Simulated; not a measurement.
# Grüneisen parameters and expansion of TePb (Fm-3m)

Aim: how the vibrations of TePb shift with volume, and the expansion that follows.

Calculated with an electronic-structure code; DFT LDA, scalar-relativistic, plane waves, PAW.

## (1) The structure

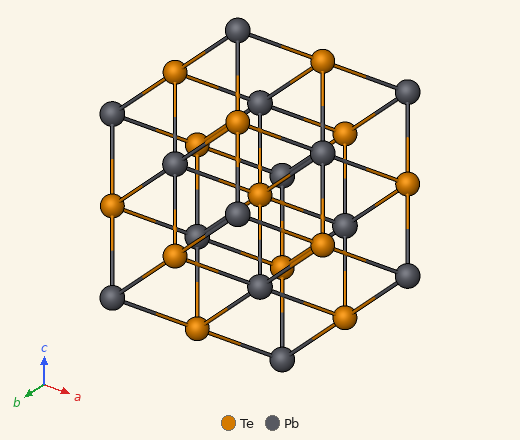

Start, viewed from a free direction; tellurium orange, lead dark grey. This picture shows the conventional cell, with its axes. Some periodic images of atoms are drawn too.

Coordinates:

```cif
data_structure
_symmetry_space_group_name_H-M 'P 1'
_symmetry_Int_Tables_number 1
_cell_length_a 4.5693
_cell_length_b 4.5693
_cell_length_c 4.5693
_cell_angle_alpha 60.000
_cell_angle_beta 60.000
_cell_angle_gamma 60.000
_cell_volume 67.46
loop_
_atom_site_label
_atom_site_type_symbol
_atom_site_fract_x
_atom_site_fract_y
_atom_site_fract_z
_atom_site_occupancy
Te1 Te 0.50000 0.50000 0.50000 1
Pb2 Pb 0.00000 0.00000 0.00000 1
```

## (2) A first coarse run

A cheap single point shows whether the cell is a metal or an insulator and how far it is from rest; that sets the k-mesh and the occupations of what follows.

input.yaml reads:

```yaml
crystal:
  lattice:
    - [0.0, 3.231, 3.231]
    - [3.231, 0.0, 3.231]
    - [3.231, 3.231, 0.0]
  atoms:
    - { symbol: Te, position: [0.5, 0.5, 0.5] }
    - { symbol: Pb, position: [0.0, 0.0, 0.0] }
kpoints:
  mp_grid: { grid: [6, 6, 6] }
hamiltonian:
  xc: lda
scf:
  occupations: { method: gaussian, width: 0.1 }
  lower_state_search: "off"
output:
  forces: true
  stress: true
  eigenvalues: true
```

Started as:

```
$ dft run input.yaml --threads 4 --pin off --max-ram 16384MiB --backend cpu --events-out ev --progress --plain --runs-dir out
```

Numbers of over 12 decimals in the logs are rounded to 6 here.

Output:

```text
Engine: dft, aarch64-unknown-linux-gnu
Pseudopotentials: kind: paw
Pseudopotential: Te, paw, valence charge 16, recommended cutoff 420 eV (normal), Te.paw
Pseudopotential: Pb, paw, valence charge 14, recommended cutoff 420 eV (normal), Pb.paw
Functional definition: SPW92
  exchange = slater_x
  correlation = pw_c
Crystal: 2 atoms, lattice volume = 67.459 Å³
Basis set: ecut = 420 eV, 1363 PW (Γ)
Bands: 19, of which v1, the nominal top of the filled ones, is band 15 counted from 1 (14 counted from 0)
Symmetry: 48 space group operations
Space group: Fm-3m (ITA 225), of the structure as read, at distance tolerance 4.1e-5 Å
k-points: 16 of 216
Non-local potential: Te, projectors of the file, l = 0: 2, l = 1: 2, l = 2: 2, l = 3: 2
Non-local potential: Pb, projectors of the file, l = 0: 2, l = 1: 2, l = 2: 2, l = 3: 2
PAW form: soft (Blöchl's): semilocal exchange-correlation on the pseudo side does not see the compensation charge
PAW frozen core: Te, regenerated for the run's functional, and the local potential with it (the file was generated under x = pbe(κ = 0.804, μ = 0.219515), c = pbe(β = 0.066725))
PAW frozen core: Pb, regenerated for the run's functional, and the local potential with it (the file was generated under x = pbe(κ = 0.804, μ = 0.219515), c = pbe(β = 0.066725))
PAW one-centre angular grid: Te, 590 points (default); XC on 64 Gauss nodes
PAW one-centre angular grid: Pb, 590 points (default); XC on 64 Gauss nodes
Initial density: superposition of atomic densities (neutral atoms: chi_scale 0, normalization atom), corrected by the library's trained network
Initial wavefunctions: pseudopotential atomic-orbital guess
Functional: x = slater, c = lda
SCF iter   1: F=—  HF=-18430.260848 eV  |F-HF|=—  |Δ(HF+E_count)|=         —  Δρ=4.29e-3  dr2=7.12e-3  ethr=1.77e-3  ⟨swp⟩=6.4  Hψ=1555  notcnv=0
preconditioner: auto → none  [insulator: Δε(μ)=0.638 eV  Ē_g=14.622 eV  σ=0.100 eV  W_gap=1.00  n_scr=14 (ndim 8)  ℏωp=20.2 eV  f_vac=0.014  D(μ)=0.00/eV (n_scr^D=0)  ε∞_Penn≈2.9]
SCF iter   2: F=—  HF=-18430.256445 eV  |F-HF|=—  |Δ(HF+E_count)|=   4.40e-3  Δρ=1.80e-3  dr2=1.05e-3  ethr=2.37e-5  ⟨swp⟩=2.4  Hψ=653  notcnv=0
SCF iter   3: F=—  HF=-18430.256298 eV  |F-HF|=—  |Δ(HF+E_count)|=   1.47e-4  Δρ=4.61e-4  dr2=2.89e-4  ethr=3.51e-6  ⟨swp⟩=2.0  Hψ=459  notcnv=0
SCF iter   4: F=—  HF=-18430.256212 eV  |F-HF|=—  |Δ(HF+E_count)|=   8.60e-5  Δρ=1.47e-4  dr2=9.35e-6  ethr=9.63e-7  ⟨swp⟩=2.6  Hψ=438  notcnv=0
SCF iter   5: F=—  HF=-18430.256212 eV  |F-HF|=—  |Δ(HF+E_count)|=   8.07e-8  Δρ=2.70e-5  dr2=5.26e-7  ethr=3.12e-8  ⟨swp⟩=2.2  Hψ=538  notcnv=0
SCF iter   6: F=-18430.256212 eV  HF=-18430.256212 eV  |F-HF|=2.87e-9  |Δ(HF+E_count)|=   2.63e-7  Δρ=5.65e-6  dr2=1.40e-8  ethr=3.33e-10  ⟨swp⟩=6.8  Hψ=1568  notcnv=0
SCF 1 converged in 6 iterations: F = -18430.256212 eV  dr2 = 1.40e-8
  greatest PAW one-centre occupation: 0.999 electrons in one spin orbital (limit 2), on the Te atom at site 0 (counted from 0), in its partial waves of l = 2
SCF converged after 6 iterations
Free energy (F): -18430.256212 eV
Harris-Foulkes:  -18430.256212 eV  (|F-HF|=2.87e-9)
Internal energy: -18430.256212 eV  (E = F + TS)
E sigma→0 (E₀):  -18430.256212 eV
Entropy (-TS):   -0.000000 eV (-0.000 meV/atom)
Fermi energy:    8.665903 eV
--- Per-component energies (eV) ---
  E_band       = -325.088997
  E_kinetic    = 469.893347
  E_local      = -2396.483392  (includes V_loc(G=0)·N_el)
  E_nonlocal   = 49.370918
  E_hartree    = 1253.895264
  E_xc         = -343.347817
  E_vxc        = -238.748462  (∫ρ·V_xc dr)
  E_paw        = -14611.266154  (= ΣΔE_a)
  E_vpaw       = -716.911447  (= ΣTr[D̂ρ^β])
  E_aug_tail   = -0.000162  (compensation charges beyond the density's cutoff)
  E_ewald      = -2852.919164
  E_core_change = 0.600948  (= ΣΔE_core)
  E_smearing   = -0.000000  (= −TS)
  E_closure    = -0.000000  (closes the sum)
  Σ components = -18430.256212   (vs F -18430.256212, Δ=0.00e0)
--- Forces (eV/Å), atoms counted from 1 ---
  atom   1  Te     0.00000000    -0.00000000     0.00000000
  atom   2  Pb    -0.00000000     0.00000000     0.00000000
  max |Σ_I F_I| component: 3.48e-29 eV/Å
--- Stress (GPa, compression-positive) ---
       -1.704086       0.000000       0.000000
        0.000000      -1.704086       0.000000
       -0.000000       0.000000      -1.704086
  P = ⅓ Tr σ = -1.7041 GPa (-17.041 kbar)
--- Band table (eV; the first three rows and the last of 16) ---
  k-point 0: bands = [... 11 lower, 2.6170, 7.0241, 7.0241, 7.0241, 12.3500, 12.3500, 12.3500, 14.2035]
  k-point 1: bands = [... 11 lower, 1.9134, 7.0979, 7.0979, 7.3922, 11.1759, 11.4400, 11.4400, 14.0058]
  k-point 2: bands = [... 11 lower, 0.5461, 7.3190, 7.3190, 7.9499, 9.7353, 10.1597, 10.1597, 14.9261]
  k-point 15: bands = [... 11 lower, 0.4422, 4.1931, 5.0167, 7.1012, 11.0900, 12.6732, 14.2728, 14.3140]
```

The job ended after 1.1 s (4 threads of Arm Neoverse V1, shared host; peak memory 0.32 GiB).

Reading the cycles: dr2 is the Hartree energy of the density residual (eV), the measure of convergence; HF is the Harris–Foulkes estimate of the energy, which meets the free energy F at convergence.

This step gave:

```yaml
pressure: -1.704 GPa
volume_per_atom: 33.73 Å³/atom
gap_on_the_k_mesh: 0.6505 eV
```

The start is under -1.7 GPa at this level and looks like an insulator or semiconductor on this mesh.

## (3) Finding the static equilibrium

Phonons are second derivatives about a minimum, so cell and atoms are relaxed first, inside the symmetry of the start.

input.yaml, the sections that differ from step 2:

```yaml
kpoints:
  mp_grid: { grid: [8, 8, 8] }
scf:
  occupations: { method: gaussian, width: 0.02 }
  lower_state_search: "off"
relax:
  adjacent_minimum: "off"
  f_tol: 0.005
  max_steps: 80
  cell: { stress_tol: 0.05 }
# crystal, hamiltonian, output: as in step 2
```

Output:

```text
[...]
Crystal: 2 atoms, lattice volume = 67.459 Å³
Basis set: ecut = 420 eV, 1363 PW (Γ)
Bands: 19, of which v1, the nominal top of the filled ones, is band 15 counted from 1 (14 counted from 0)
Symmetry: 48 space group operations
[...]
k-points: 29 of 512
[...]
SCF iter   1: F=—  HF=-18430.259918 eV  |F-HF|=—  |Δ(HF+E_count)|=         —  Δρ=4.28e-3  dr2=7.18e-3  ethr=1.77e-3  ⟨swp⟩=6.8  Hψ=2900  notcnv=0
[...]
SCF iter   6: F=-18430.255074 eV  HF=-18430.255074 eV  |F-HF|=1.48e-9  |Δ(HF+E_count)|=   4.34e-7  Δρ=5.73e-6  dr2=1.61e-8  ethr=3.33e-10  ⟨swp⟩=7.1  Hψ=2900  notcnv=0
SCF 1 converged in 6 iterations: F = -18430.255074 eV  dr2 = 1.61e-8
[...]
relax step   1: F+E_penalty+E_count = -18430.25507392 eV  Δ(F+E_penalty+E_count) = +0.000e0 eV  max|allowed force component| = 2.360e-29 eV/Å  Δτ_max = 0.0000 Å  P = -1.708 GPa  Ω = 67.459 Å³  (6 SCF iters, dr2 threshold 1.00e-7 eV, accepted)
Crystal: 2 atoms, lattice volume = 64.072 Å³
Basis set: ecut = 420 eV, 1243 PW (Γ)
[...]
iter 1 solved again at ethr=2.36e-6 eV; its pass at ethr=3.10e-3 eV (dr2=7.09e-4 eV) is discarded
[...]
SCF iter   6: F=-18430.267776 eV  HF=-18430.267776 eV  |F-HF|=7.28e-12  |Δ(HF+E_count)|=  5.71e-10  Δρ=1.89e-7  dr2=1.66e-11  ethr=7.48e-12  ⟨swp⟩=1.9  Hψ=1711  notcnv=0
SCF 2 converged in 6 iterations: F = -18430.267776 eV  dr2 = 1.66e-11
relax step   2: F+E_penalty+E_count = -18430.26777615 eV  Δ(F+E_penalty+E_count) = -1.270e-2 eV  max|allowed force component| = 3.616e-29 eV/Å  Δτ_max = 0.0000 Å  P = +0.677 GPa  Ω = 64.072 Å³  energy of the carried Pulay correction = +5.766e-4 eV  (6 SCF iters, dr2 threshold 2.00e-7 eV, accepted)
Crystal: 2 atoms, lattice volume = 64.998 Å³
[...]
SCF iter   3: F=-18430.269409 eV  HF=-18430.269409 eV  |F-HF|=2.29e-8  |Δ(HF+E_count)|=   9.21e-7  Δρ=1.46e-5  dr2=7.79e-8  ethr=6.67e-10  ⟨swp⟩=4.8  Hψ=2765  notcnv=0
SCF 3 converged in 3 iterations: F = -18430.269409 eV  dr2 = 7.79e-8
relax step   3: F+E_penalty+E_count = -18430.26940921 eV  Δ(F+E_penalty+E_count) = -1.633e-3 eV  max|allowed force component| = 3.787e-29 eV/Å  Δτ_max = 0.0000 Å  P = -0.045 GPa  Ω = 64.998 Å³  energy of the carried Pulay correction = +4.140e-4 eV  (3 SCF iters, dr2 threshold 2.00e-7 eV, accepted)
[...]
SCF iter   6: F=-18430.269012 eV  HF=-18430.269012 eV  |F-HF|=0.00e0  |Δ(HF+E_count)|=    0.00e0  Δρ=9.31e-9  dr2=2.89e-14  ethr=1.00e-12  ⟨swp⟩=5.0  Hψ=2450  notcnv=0
SCF 4 converged in 6 iterations: F = -18430.269012 eV  dr2 = 2.89e-14
relax step   4: F+E_penalty+E_count = -18430.26901199 eV  Δ(F+E_penalty+E_count) = +3.972e-4 eV  max|allowed force component| = 7.941e-29 eV/Å  Δτ_max = 0.0000 Å  P = -0.048 GPa  Ω = 64.998 Å³  stress off target by 4.83e-2 GPa  SCF on the basis re-selected at this cell (its energy is not comparable with the rows above)  (6 SCF iters)
basis re-selected at this cell: Δ(F+E_penalty+E_count) = +3.972e-4 eV, ΔP = -0.003 GPa vs the last step (what re-selecting the basis moved, of the pressure what is left beyond the Pulay correction that the steps carried, after the strain that the cell walked since its last selection, with what the two solves' SCF thresholds leave and, on support functions, any second-order correction that the steps lacked; it is no m [...]
SCF converged after 6 iterations
Free energy (F): -18430.269012 eV
[...]
Internal energy: -18430.269012 eV  (E = F + TS)
E sigma→0 (E₀):  -18430.269012 eV
Fermi energy:    9.240290 eV
[...]
--- Stress (GPa, compression-positive) ---
       -0.048273       0.000000      -0.000000
        0.000000      -0.048273      -0.000000
       -0.000000       0.000000      -0.048273
  P = ⅓ Tr σ = -0.0483 GPa (-0.483 kbar)
--- Band table (eV; the first three rows and the last of 29) ---
  k-point 0: bands = [... 11 lower, 3.3158, 7.4838, 7.4838, 7.4838, 12.9954, 12.9954, 12.9954, 14.7262]
  k-point 1: bands = [... 11 lower, 2.8382, 7.5269, 7.5269, 7.7565, 12.1946, 12.3838, 12.3838, 14.5104]
  k-point 2: bands = [... 11 lower, 1.7848, 7.6612, 7.6612, 8.2417, 10.9841, 11.3225, 11.3225, 14.8211]
  k-point 28: bands = [... 11 lower, 0.7504, 4.9109, 4.9109, 8.5622, 10.5154, 14.1512, 14.1512, 15.8469]
--- Relaxed structure (3 steps of the walk, 3 accepted, 1 SCFs on fresh bases) ---
  F+E_penalty+E_count = -18430.26901199 eV   max|allowed force component| = 7.941e-29 eV/Å   (the final SCF, on the basis selected at the relaxed cell)
  cell:  # Å, volume = 64.9980 Å³
    - [0, 3.191220, 3.191220]
    - [3.191220, 0, 3.191220]
    - [3.191220, 3.191220, 0]
  atoms:
    - { symbol: Te, position: [0.500000, 0.500000, 0.500000] }
    - { symbol: Pb, position: [0, 0, 0] }
```

Wall time 3 s (4 threads); peak memory 0.38 GiB.

The steps of the relaxation:

```
step  energy less that of the first step (eV)  largest force component (eV/Å)  pressure (GPa)  volume (Å³)
   1                                   0.0000                          0.0000           -1.71        67.46
   2                                  -0.0127                          0.0000            0.68        64.07
   3                                  -0.0143                          0.0000           -0.05        65.00
  4*                                  -0.0139                          0.0000           -0.05        65.00
```

Relaxation steps marked * repeat the geometry before them on a plane-wave basis chosen anew for their cell, so energy and pressure can jump there.

The run keeps the 48 symmetry operations that it works with, so distortions that break them were not tested.

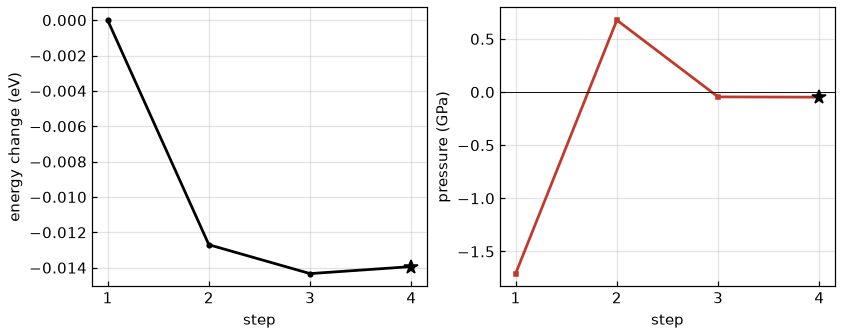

Energy and pressure along the relaxation. Stars mark steps on a basis chosen anew.

```
conventional cell, symmetrised  before  after  change
                         a (Å)   6.462  6.382  -1.2 %
                         b (Å)   6.462  6.382  -1.2 %
                         c (Å)   6.462  6.382  -1.2 %
              volume (Å³/atom)   33.73  32.50  -3.6 %
```

The relaxed structure:

```cif
data_structure
_symmetry_space_group_name_H-M 'P 1'
_symmetry_Int_Tables_number 1
_cell_length_a 4.5131
_cell_length_b 4.5131
_cell_length_c 4.5131
_cell_angle_alpha 60.000
_cell_angle_beta 60.000
_cell_angle_gamma 60.000
_cell_volume 65.00
loop_
_atom_site_label
_atom_site_type_symbol
_atom_site_fract_x
_atom_site_fract_y
_atom_site_fract_z
_atom_site_occupancy
Te1 Te 0.50000 0.50000 0.50000 1
Pb2 Pb 0.00000 0.00000 0.00000 1
```

Numbers from this step:

* pressure: -0.04827 GPa
* gap on the k-mesh: 0.5721 eV
* volume per atom: 32.50 Å³/atom

The relaxation ends with a pressure of -0.05 GPa.

## (4) A second relaxation

The relaxation is run once more from where the first one ended, as the script does after a large change of volume or of the gap, with mesh and occupations reviewed.

input.yaml, the sections that differ from step 3:

```yaml
crystal:
  lattice:
    - [0.0, 3.1912201823, 3.1912201823]
    - [3.1912201823, 0.0, 3.1912201823]
    - [3.1912201823, 3.1912201823, 0.0]
  atoms:
    - { symbol: Te, position: [0.5, 0.5, 0.5] }
    - { symbol: Pb, position: [0.0, 0.0, 0.0] }
kpoints:
  mp_grid: { grid: [10, 10, 10] }
# hamiltonian, scf, output, relax: as in step 3
```

Output:

```text
[...]
Crystal: 2 atoms, lattice volume = 64.998 Å³
Basis set: ecut = 420 eV, 1243 PW (Γ)
Bands: 19, of which v1, the nominal top of the filled ones, is band 15 counted from 1 (14 counted from 0)
Symmetry: 48 space group operations
[...]
k-points: 47 of 1000
[...]
k-point 46: bands = [... 11 lower, 0.8385, 4.6749, 5.2043, 8.1324, 11.0814, 13.5924, 14.7176, 15.3545]
--- Relaxed structure (2 steps of the walk, 2 accepted, 1 SCFs on fresh bases) ---
[...]
cell:  # Å, volume = 64.8846 Å³
    - [0, 3.189363, 3.189363]
    - [3.189363, 0, 3.189363]
    - [3.189363, 3.189363, 0]
  atoms:
    - { symbol: Te, position: [0.5, 0.5, 0.5] }
    - { symbol: Pb, position: [0, 0, 0] }
[key lines of the parts left out:]
SCF converged after 8 iterations
Free energy (F): -18430.269311 eV
Fermi energy:    9.267858 eV
P = ⅓ Tr σ = 0.0259 GPa (0.259 kbar)
```

Run time: 3.2 s. Hardware: 4 threads; peak memory 0.4 GiB.

Little changed from the start: no atom moved by 0.005 Å and no cell edge by 0.1 %.

This step gave:

```yaml
pressure: 0.02586 GPa
gap_on_the_k_mesh: 0.5684 eV
volume_per_atom: 32.44 Å³/atom
```

## (5) Relaxing to small residual forces and stress

The thresholds are tightened for a last relaxation ahead of the phonons, and where mesh or smearing change with them the cell follows.

input.yaml reads:

```yaml
crystal:
  lattice:
    - [0.0, 3.189363257, 3.189363257]
    - [3.189363257, 0.0, 3.189363257]
    - [3.189363257, 3.189363257, 0.0]
  atoms:
    - { symbol: Te, position: [0.5, 0.5, 0.5] }
    - { symbol: Pb, position: [0.0, 0.0, 0.0] }
kpoints:
  mp_grid: { grid: [12, 12, 12] }
hamiltonian:
  xc: lda
scf:
  occupations: { method: fixed }
  lower_state_search: "off"
output:
  forces: true
  stress: true
  eigenvalues: true
relax:
  adjacent_minimum: "off"
  f_tol: 0.001
  max_steps: 60
  cell: { stress_tol: 0.01 }
```

Output:

```text
[...]
Crystal: 2 atoms, lattice volume = 64.885 Å³
Basis set: ecut = 420 eV, 1243 PW (Γ)
Bands: 19, of which v1, the nominal top of the filled ones, is band 15 counted from 1 (14 counted from 0)
Symmetry: 48 space group operations
[...]
k-points: 72 of 1728
[...]
k-point 71: bands = [... 11 lower, 0.7669, 4.9224, 4.9224, 8.5807, 10.5352, 14.1715, 14.1715, 15.8714]
--- Relaxed structure (3 steps of the walk, 3 accepted, 1 SCFs on fresh bases) ---
[...]
cell:  # Å, volume = 64.9170 Å³
    - [0, 3.189893, 3.189893]
    - [3.189893, 0, 3.189893]
    - [3.189893, 3.189893, 0]
  atoms:
    - { symbol: Te, position: [0.500000, 0.500000, 0.500000] }
    - { symbol: Pb, position: [0, 0, 0] }
[key lines of the parts left out:]
SCF converged after 5 iterations
Free energy (F): -18430.269304 eV
Fermi energy:    8.975291 eV
P = ⅓ Tr σ = 0.0000 GPa (0.000 kbar)
```

Elapsed: 5.5 s, on 4 threads; peak memory 0.41 GiB; 20 s of CPU time.

Little changed from the start: no atom moved by 0.005 Å and no cell edge by 0.1 %.

Numbers from this step:

```
pressure          : 4.35e-5 GPa
gap on the k-mesh : 0.5695 eV
volume per atom   : 32.46 Å³/atom
```

The residual pressure is 4.4e-5 GPa, small enough for phonons.

(Continued in part 2 of 4.)

[Logs are printed without paths, hosts, clocks, repeated set-up lines and the standing remarks that a program may print on its own settings, such as how far it seeks lower states.]

[Hosts, paths, dates, database ids (printed as entryN), source tags and the programs' standing remarks are cut or masked in the printed files.]

[A step with changed settings may run another functional than the one named; its input shows which.]

[Of the runs on displaced cells, only some may be shown.]
